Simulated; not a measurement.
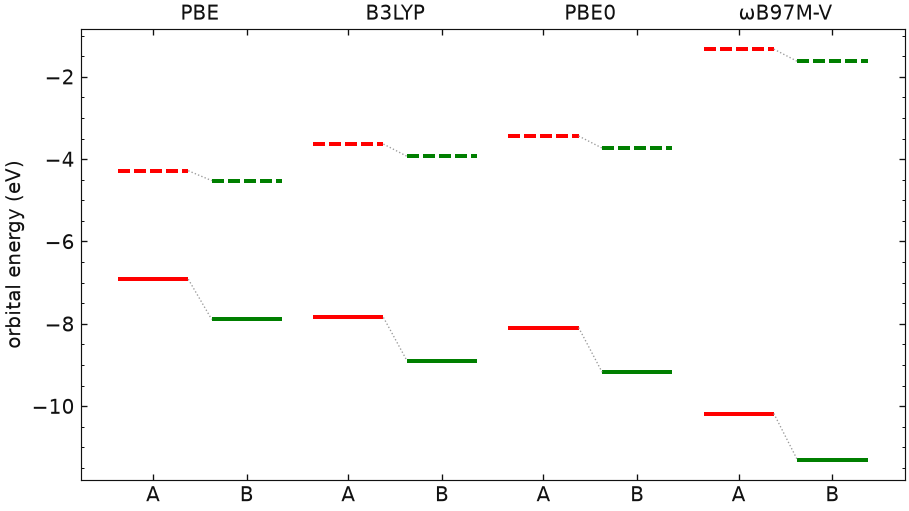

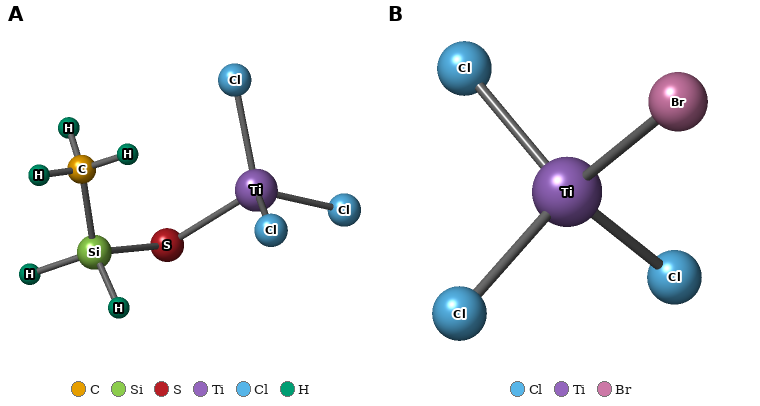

One change: A, CH₅Cl₃SSiTi (SMILES C[SiH2][S][Ti]([Cl])([Cl])[Cl]), becomes B, TiBrCl₃ (SMILES [Cl][Ti]([Cl])([Cl])[Br]). CH₅SSi (bound through S) on Ti is replaced by Br. HOMO (solid) and LUMO (dashed) computed in def2-TZVPP at PBE0-D4/def2-TZVP geometries, both minima by their frequencies, gas phase.

Question: What does the change do to HOMO and LUMO?

Answer: PBE: the HOMO falls by 0.98 eV, the LUMO falls by 0.24 eV, and the separation goes from 2.63 to 3.37 eV. B3LYP: the HOMO falls by 1.05 eV, the LUMO falls by 0.30 eV, and the separation goes from 4.21 to 4.96 eV. PBE0: the HOMO falls by 1.08 eV, the LUMO falls by 0.29 eV, and the separation goes from 4.65 to 5.44 eV. ωB97M-V: the HOMO falls by 1.12 eV, the LUMO falls by 0.30 eV, and the separation goes from 8.85 to 9.67 eV.

Question: Do the functionals agree on the effect?

Answer: They agree on the direction for both levels; the HOMO shift lies between −1.12 and −0.98 eV and the LUMO shift between −0.30 and −0.24 eV, while the separations themselves differ by up to 6.3 eV between functionals.

Caveats: one conformer of each flexible molecule.
